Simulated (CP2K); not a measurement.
# Near-edge X-ray absorption of chloroacetaldehyde by TDDFT, part 2 of 3

Where do the core excitations of chloroacetaldehyde lie (Cl L₂,₃ and C K edges), and which settings decide that?

CP2K 2026.2; core excitations of chloroacetaldehyde by linear-response TDDFT with core-valence separation.

So far. Step 2 (Geometry): The optimisation converged. Bond lengths (Å): O1–C2 1.217, C2–C3 1.518, C3–Cl4 1.797, C–H 1.095 to 1.116. Step 4 (GW2X correction, Cl L₂,₃ edge): The lowest line over the strength cut lies at 202.32 eV, against 198.54 eV (PBEh(45%), aug-pc-1).

### Step 5. C K edge, PBEh(45%), aug-pc-1

Level of this step: core excitations by linear-response TDDFT with core-valence separation, all-electron GAPW, PBEh(45%) (CP2K).

One atom of each bonding pattern is excited: C2 (bonded to C, O and H) and C3 (bonded to C, Cl and 2 H).

File run.inp:

```
&GLOBAL
  PROJECT mol
  RUN_TYPE ENERGY
  PRINT_LEVEL LOW
  PREFERRED_DIAG_LIBRARY SCALAPACK
&END GLOBAL
&FORCE_EVAL
  &DFT
    BASIS_SET_FILE_NAME EMSL_BASIS_SETS
    POTENTIAL_FILE_NAME POTENTIAL
    AUTO_BASIS RI_XAS MEDIUM
    CHARGE 0
    &MGRID
      CUTOFF 300
      REL_CUTOFF 50
      NGRIDS 5
    &END MGRID
    &QS
      METHOD GAPW
    &END QS
    &POISSON
      PERIODIC NONE
      PSOLVER WAVELET
    &END POISSON
    &SCF
      SCF_GUESS ATOMIC
      EPS_SCF 1.0E-07
      MAX_SCF 60
    &END SCF
    &XC
      &XC_FUNCTIONAL
        &HYB_GGA_XC_PBEH
          _BETA 0.45
        &END HYB_GGA_XC_PBEH
      &END XC_FUNCTIONAL
      &HF
        FRACTION 0.45
        &MEMORY
          MAX_MEMORY 4800
        &END MEMORY
      &END HF
    &END XC
    &XAS_TDP
      &DONOR_STATES
        DEFINE_EXCITED BY_INDEX
        ATOM_LIST 2 3
        STATE_TYPES 1s 1s
        N_SEARCH 8
        LOCALIZE
      &END DONOR_STATES
      TAMM_DANCOFF T
      N_EXCITED 30
      GRID C 150 200
      &KERNEL
        RI_REGION 3
        &XC_FUNCTIONAL
          &HYB_GGA_XC_PBEH
            _BETA 0.45
          &END HYB_GGA_XC_PBEH
        &END XC_FUNCTIONAL
        &EXACT_EXCHANGE
          FRACTION 0.45
        &END EXACT_EXCHANGE
      &END KERNEL
    &END XAS_TDP
    &LOCALIZE
    &END LOCALIZE
  &END DFT
  &SUBSYS
    &CELL
      ABC 11 11 11
      PERIODIC NONE
    &END CELL
    &TOPOLOGY
      &CENTER_COORDINATES
      &END CENTER_COORDINATES
    &END TOPOLOGY
    &COORD
      O     1.561110   -0.132775   -1.088474
      C     0.902497   -0.029921   -0.069914
      C    -0.613821   -0.098414   -0.062207
      Cl   -1.273501    1.167759    1.028738
      H     1.378409    0.116292    0.928642
      H    -0.939103   -1.071662    0.332975
      H    -1.015591    0.048722   -1.069760
    &END COORD
    &KIND O
      BASIS_SET aug-pc-1
      POTENTIAL ALL
    &END KIND
    &KIND C
      BASIS_SET aug-pc-1
      POTENTIAL ALL
    &END KIND
    &KIND Cl
      BASIS_SET aug-pc-1
      POTENTIAL ALL
    &END KIND
    &KIND H
      BASIS_SET aug-pc-1
      POTENTIAL ALL
    &END KIND
  &END SUBSYS
&END FORCE_EVAL
```

Command:

```console
$ OMP_NUM_THREADS=2 cp2k.psmp -i run.inp -o run.out
```

Numbers of over 12 decimals in the logs are rounded to 6 here.

Output:

```text
 [... SCF ...]
 Total energy:                                              -613.111370
 [...]
  # Start of calculations for donor state of type 1s for atom   2 of kind C
    The following localized MO(s) have been associated with the donor state(s)
    based on the overlap with the components of a minimal STO basis:
                                             Spin   MO index     overlap(sum)
                                                1          3          0.99571
[...]
Mulliken population analysis retricted to the associated MO(s) yields:
                                                  Spin  MO index     charge
                                                     1         4      0.995
    Calculations done:
    First singlet XAS excitation energy (eV):                282.793116
  !===========================================================================!
  !     End of TDDFPT driven X-rays absorption spectroscopy calculations      !
  !===========================================================================!
 ENERGY| Total FORCE_EVAL ( QS ) energy [hartree]           -613.111370
```

The job ended after 38 s (2 threads of Arm Neoverse V1, shared host; peak memory 1.2 GiB).

123 basis functions. The leading line of an atom is its first one with 35 % of the strongest within 2.5 eV of its lowest line over the strength cut. The first lines with a strength over 0.0015, states within 0.01 eV together:

| atom | energy (eV) | states | strength, one atom |
| --- | --- | --- | --- |
| C2 (bonded to C, O and H) | 281.32 | 1 | 0.0720 |
|  | 286.62 | 1 | 0.0123 |
|  | 287.20 | 1 | 0.0063 |
|  | 287.56 | 1 | 0.0017 |
|  | 288.11 | 1 | 0.0018 |
|  | 288.32 | 1 | 0.0071 |
|  | 288.73 | 1 | 0.0037 |
| C3 (bonded to C, Cl and 2 H) | 282.79 | 1 | 0.0459 |
|  | 284.30 | 1 | 0.0158 |
|  | 285.56 | 1 | 0.0164 |
|  | 286.21 | 1 | 0.0255 |
|  | 286.93 | 1 | 0.0043 |
|  | 287.35 | 1 | 0.0040 |
|  | 287.65 | 1 | 0.0084 |

On this uncorrected scale the thresholds (GW2X ionisation energy less its shift, from the run below) lie at C2 289.0 and C3 288.0 eV; lines above them are discretised continuum.

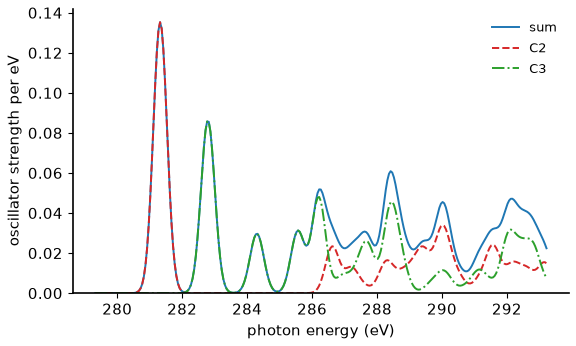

The C K spectrum of all atoms, Gaussian full width 0.5 eV.

### Step 6. GW2X correction, C K edge

Changed: GW2X switched on. The orbitals of the earlier run with this functional and basis are copied in, so most of the SCF is skipped.

Changes to run.inp since step 5:

```diff
@@ -25,3 +25,3 @@
     &SCF
-      SCF_GUESS ATOMIC
+      SCF_GUESS RESTART
       EPS_SCF 1.0E-07
@@ -64,2 +64,4 @@
       &END KERNEL
+      &GW2X
+      &END GW2X
     &END XAS_TDP
```

Output:

```text
 [... SCF ...]
 Total energy:                                              -613.111370
 [...]
  # Start of calculations for donor state of type 1s for atom   2 of kind C
    The following localized MO(s) have been associated with the donor state(s)
    based on the overlap with the components of a minimal STO basis:
                                             Spin   MO index     overlap(sum)
                                                1          3          0.99571
[...]
4                        0.000001
      Final GW2X shift for this donor MO (eV):   5.716607
    Calculations done:
    First singlet XAS excitation energy (eV):                288.509717
    Ionization potentials for XPS (GW2X):                    293.748809
  !===========================================================================!
  !     End of TDDFPT driven X-rays absorption spectroscopy calculations      !
  !===========================================================================!
 ENERGY| Total FORCE_EVAL ( QS ) energy [hartree]           -611.779902
```

Elapsed: 18 s, on 2 threads; peak memory 1.2 GiB.

The closing ENERGY line (-611.780 Ha) differs from the SCF total energy (-613.111 Ha); it is printed after the GW2X step and isn't used here.

Against PBEh(45%) in aug-pc-1, the leading lines move by +6.72 eV (C2, to 288.04) and +5.72 eV (C3, to 288.51).

| atom | GW2X shift (eV) | core ionisation energy (eV) | leading line (eV) | term value (eV) |
| --- | --- | --- | --- | --- |
| C2 | 6.72 | 295.74 | 288.04 | 7.70 |
| C3 | 5.72 | 293.75 | 288.51 | 5.24 |

### Step 7. Another functional, Cl L₂,₃ edge

Changed: functional from PBEh(45%) to PBE0.

File run.inp:

```
&GLOBAL
  PROJECT mol
  RUN_TYPE ENERGY
  PRINT_LEVEL LOW
  PREFERRED_DIAG_LIBRARY SCALAPACK
&END GLOBAL
&FORCE_EVAL
  &DFT
    BASIS_SET_FILE_NAME EMSL_BASIS_SETS
    POTENTIAL_FILE_NAME POTENTIAL
    AUTO_BASIS RI_XAS MEDIUM
    CHARGE 0
    &MGRID
      CUTOFF 300
      REL_CUTOFF 50
      NGRIDS 5
    &END MGRID
    &QS
      METHOD GAPW
    &END QS
    &POISSON
      PERIODIC NONE
      PSOLVER WAVELET
    &END POISSON
    &SCF
      SCF_GUESS ATOMIC
      EPS_SCF 1.0E-07
      MAX_SCF 60
    &END SCF
    &RELATIVISTIC
      METHOD ZORA
      ZORA_TYPE MP
      TRANSFORMATION ATOM
    &END RELATIVISTIC
    &XC
      &XC_FUNCTIONAL
        &HYB_GGA_XC_PBEH
        &END HYB_GGA_XC_PBEH
      &END XC_FUNCTIONAL
      &HF
        FRACTION 0.25
        &MEMORY
          MAX_MEMORY 4800
        &END MEMORY
      &END HF
    &END XC
    &XAS_TDP
      &DONOR_STATES
        DEFINE_EXCITED BY_INDEX
        ATOM_LIST 4
        STATE_TYPES 2p
        N_SEARCH 8
        LOCALIZE
      &END DONOR_STATES
      TAMM_DANCOFF T
      N_EXCITED 16
      EXCITATIONS RCS_SINGLET
      EXCITATIONS RCS_TRIPLET
      SOC
      GRID Cl 150 200
      &KERNEL
        RI_REGION 3
        &XC_FUNCTIONAL
          &HYB_GGA_XC_PBEH
          &END HYB_GGA_XC_PBEH
        &END XC_FUNCTIONAL
        &EXACT_EXCHANGE
          FRACTION 0.25
        &END EXACT_EXCHANGE
      &END KERNEL
    &END XAS_TDP
    &LOCALIZE
    &END LOCALIZE
  &END DFT
  &SUBSYS
    &CELL
      ABC 11 11 11
      PERIODIC NONE
    &END CELL
    &TOPOLOGY
      &CENTER_COORDINATES
      &END CENTER_COORDINATES
    &END TOPOLOGY
    &COORD
      O     1.561110   -0.132775   -1.088474
      C     0.902497   -0.029921   -0.069914
      C    -0.613821   -0.098414   -0.062207
      Cl   -1.273501    1.167759    1.028738
      H     1.378409    0.116292    0.928642
      H    -0.939103   -1.071662    0.332975
      H    -1.015591    0.048722   -1.069760
    &END COORD
    &KIND O
      BASIS_SET aug-pc-1
      POTENTIAL ALL
    &END KIND
    &KIND C
      BASIS_SET aug-pc-1
      POTENTIAL ALL
    &END KIND
    &KIND Cl
      BASIS_SET aug-pc-1
      POTENTIAL ALL
    &END KIND
    &KIND H
      BASIS_SET aug-pc-1
      POTENTIAL ALL
    &END KIND
  &END SUBSYS
&END FORCE_EVAL
```

Output:

```text
 [... SCF ...]
 Total energy:                                              -615.217262
 [...]
  # Start of calculations for donor state of type 2p for atom   4 of kind Cl
    The following localized MO(s) have been associated with the donor state(s)
    based on the overlap with the components of a minimal STO basis:
                                             Spin   MO index     overlap(sum)
                                                1          6          1.67634
[...]
1         8      1.000
    Calculations done:
    First singlet XAS excitation energy (eV):                194.613971
    First triplet XAS excitation energy (eV):                194.459070
    First SOC XAS excitation energy (eV):                    193.937703
  !===========================================================================!
  !     End of TDDFPT driven X-rays absorption spectroscopy calculations      !
  !===========================================================================!
 ENERGY| Total FORCE_EVAL ( QS ) energy [hartree]           -615.217262
```

Elapsed: 33 s, on 2 threads; peak memory 1.2 GiB; 56 s of CPU time.

The lowest line over the strength cut lies at 193.98 eV, against 198.54 eV (PBEh(45%), aug-pc-1).

### Step 8. Another functional, C K edge

Changed: functional from PBEh(45%) to PBE0.

Changes to run.inp since step 5:

```diff
@@ -32,3 +32,2 @@
         &HYB_GGA_XC_PBEH
-          _BETA 0.45
         &END HYB_GGA_XC_PBEH
@@ -36,3 +35,3 @@
       &HF
-        FRACTION 0.45
+        FRACTION 0.25
         &MEMORY
@@ -57,3 +56,2 @@
           &HYB_GGA_XC_PBEH
-            _BETA 0.45
           &END HYB_GGA_XC_PBEH
@@ -61,3 +59,3 @@
         &EXACT_EXCHANGE
-          FRACTION 0.45
+          FRACTION 0.25
         &END EXACT_EXCHANGE
```

Output:

```text
 [... SCF ...]
 Total energy:                                              -613.080632
 [...]
  # Start of calculations for donor state of type 1s for atom   2 of kind C
    The following localized MO(s) have been associated with the donor state(s)
    based on the overlap with the components of a minimal STO basis:
                                             Spin   MO index     overlap(sum)
                                                1          3          0.99521
[...]
Mulliken population analysis retricted to the associated MO(s) yields:
                                                  Spin  MO index     charge
                                                     1         4      0.994
    Calculations done:
    First singlet XAS excitation energy (eV):                276.801511
  !===========================================================================!
  !     End of TDDFPT driven X-rays absorption spectroscopy calculations      !
  !===========================================================================!
 ENERGY| Total FORCE_EVAL ( QS ) energy [hartree]           -613.080632
```

Elapsed: 36 s, on 2 threads; peak memory 1.2 GiB.

Against PBEh(45%) in aug-pc-1, the leading line moves by -5.00 eV, to 276.32 eV; the strength of C2's goes from 0.0720 to 0.0591. For C3 the rule picks another line of the list in the two runs, so no shift is given. The next line of C2 over the strength cut lies 3.56 eV higher, against 5.30.

### Step 9. Another basis, Cl L₂,₃ edge

Changed: basis from aug-pc-1 to pc-1.

File run.inp:

```
&GLOBAL
  PROJECT mol
  RUN_TYPE ENERGY
  PRINT_LEVEL LOW
  PREFERRED_DIAG_LIBRARY SCALAPACK
&END GLOBAL
&FORCE_EVAL
  &DFT
    BASIS_SET_FILE_NAME EMSL_BASIS_SETS
    POTENTIAL_FILE_NAME POTENTIAL
    AUTO_BASIS RI_XAS MEDIUM
    CHARGE 0
    &MGRID
      CUTOFF 300
      REL_CUTOFF 50
      NGRIDS 5
    &END MGRID
    &QS
      METHOD GAPW
    &END QS
    &POISSON
      PERIODIC NONE
      PSOLVER WAVELET
    &END POISSON
    &SCF
      SCF_GUESS ATOMIC
      EPS_SCF 1.0E-07
      MAX_SCF 60
    &END SCF
    &RELATIVISTIC
      METHOD ZORA
      ZORA_TYPE MP
      TRANSFORMATION ATOM
    &END RELATIVISTIC
    &XC
      &XC_FUNCTIONAL
        &HYB_GGA_XC_PBEH
          _BETA 0.45
        &END HYB_GGA_XC_PBEH
      &END XC_FUNCTIONAL
      &HF
        FRACTION 0.45
        &MEMORY
          MAX_MEMORY 4800
        &END MEMORY
      &END HF
    &END XC
    &XAS_TDP
      &DONOR_STATES
        DEFINE_EXCITED BY_INDEX
        ATOM_LIST 4
        STATE_TYPES 2p
        N_SEARCH 8
        LOCALIZE
      &END DONOR_STATES
      TAMM_DANCOFF T
      N_EXCITED 16
      EXCITATIONS RCS_SINGLET
      EXCITATIONS RCS_TRIPLET
      SOC
      GRID Cl 150 200
      &KERNEL
        RI_REGION 3
        &XC_FUNCTIONAL
          &HYB_GGA_XC_PBEH
            _BETA 0.45
          &END HYB_GGA_XC_PBEH
        &END XC_FUNCTIONAL
        &EXACT_EXCHANGE
          FRACTION 0.45
        &END EXACT_EXCHANGE
      &END KERNEL
    &END XAS_TDP
    &LOCALIZE
    &END LOCALIZE
  &END DFT
  &SUBSYS
    &CELL
      ABC 11 11 11
      PERIODIC NONE
    &END CELL
    &TOPOLOGY
      &CENTER_COORDINATES
      &END CENTER_COORDINATES
    &END TOPOLOGY
    &COORD
      O     1.561110   -0.132775   -1.088474
      C     0.902497   -0.029921   -0.069914
      C    -0.613821   -0.098414   -0.062207
      Cl   -1.273501    1.167759    1.028738
      H     1.378409    0.116292    0.928642
      H    -0.939103   -1.071662    0.332975
      H    -1.015591    0.048722   -1.069760
    &END COORD
    &KIND O
      BASIS_SET pc-1
      POTENTIAL ALL
    &END KIND
    &KIND C
      BASIS_SET pc-1
      POTENTIAL ALL
    &END KIND
    &KIND Cl
      BASIS_SET pc-1
      POTENTIAL ALL
    &END KIND
    &KIND H
      BASIS_SET pc-1
      POTENTIAL ALL
    &END KIND
  &END SUBSYS
&END FORCE_EVAL
```

Output:

```text
 [... SCF ...]
 Total energy:                                              -615.232376
 [...]
  # Start of calculations for donor state of type 2p for atom   4 of kind Cl
    The following localized MO(s) have been associated with the donor state(s)
    based on the overlap with the components of a minimal STO basis:
                                             Spin   MO index     overlap(sum)
                                                1          6          1.67631
[...]
1         8      1.000
    Calculations done:
    First singlet XAS excitation energy (eV):                199.141820
    First triplet XAS excitation energy (eV):                198.903535
    First SOC XAS excitation energy (eV):                    198.381338
  !===========================================================================!
  !     End of TDDFPT driven X-rays absorption spectroscopy calculations      !
  !===========================================================================!
 ENERGY| Total FORCE_EVAL ( QS ) energy [hartree]           -615.232376
```

Elapsed: 26 s, on 2 threads; peak memory 1 GiB.

The lowest line over the strength cut lies at 198.53 eV, against 198.54 eV (PBEh(45%), aug-pc-1).

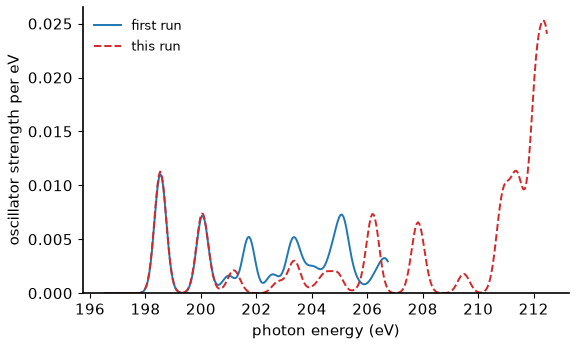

This run beside the first.

### Step 10. Another basis, C K edge

Changed: basis from aug-pc-1 to pc-2.

Changes to run.inp since step 5:

```diff
@@ -87,3 +87,3 @@
     &KIND O
-      BASIS_SET aug-pc-1
+      BASIS_SET pc-2
       POTENTIAL ALL
@@ -91,3 +91,3 @@
     &KIND C
-      BASIS_SET aug-pc-1
+      BASIS_SET pc-2
       POTENTIAL ALL
@@ -95,3 +95,3 @@
     &KIND Cl
-      BASIS_SET aug-pc-1
+      BASIS_SET pc-2
       POTENTIAL ALL
@@ -99,3 +99,3 @@
     &KIND H
-      BASIS_SET aug-pc-1
+      BASIS_SET pc-2
       POTENTIAL ALL
```

Output:

```text
 [... SCF ...]
 Total energy:                                              -613.215922
 [...]
  # Start of calculations for donor state of type 1s for atom   2 of kind C
    The following localized MO(s) have been associated with the donor state(s)
    based on the overlap with the components of a minimal STO basis:
                                             Spin   MO index     overlap(sum)
                                                1          3          0.99841
[...]
Mulliken population analysis retricted to the associated MO(s) yields:
                                                  Spin  MO index     charge
                                                     1         4      0.999
    Calculations done:
    First singlet XAS excitation energy (eV):                282.877902
  !===========================================================================!
  !     End of TDDFPT driven X-rays absorption spectroscopy calculations      !
  !===========================================================================!
 ENERGY| Total FORCE_EVAL ( QS ) energy [hartree]           -613.215922
```

It took 52 s on 2 threads; peak memory 1.6 GiB.

Against PBEh(45%) in aug-pc-1, the leading lines move by -0.02 eV (C2, to 281.30) and +0.09 eV (C3, to 282.88). The next line of C2 over the strength cut lies 5.46 eV higher, against 5.30.

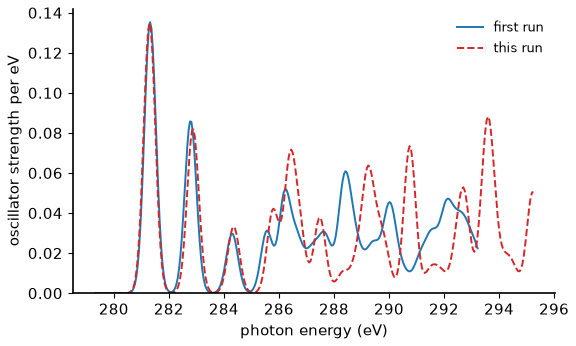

This run beside the first.

(Part 2 of 3 ends here.)

[Banner, clock and machine lines of the logs are left out without a mark of their own.]

[Logs are printed without paths, hosts, clocks, repeated set-up lines and the standing remarks that a program may print on its own settings, such as how far it seeks lower states.]

[Hosts, paths, dates, database ids (printed as entryN), source tags and the programs' standing remarks are cut or masked in the printed files.]
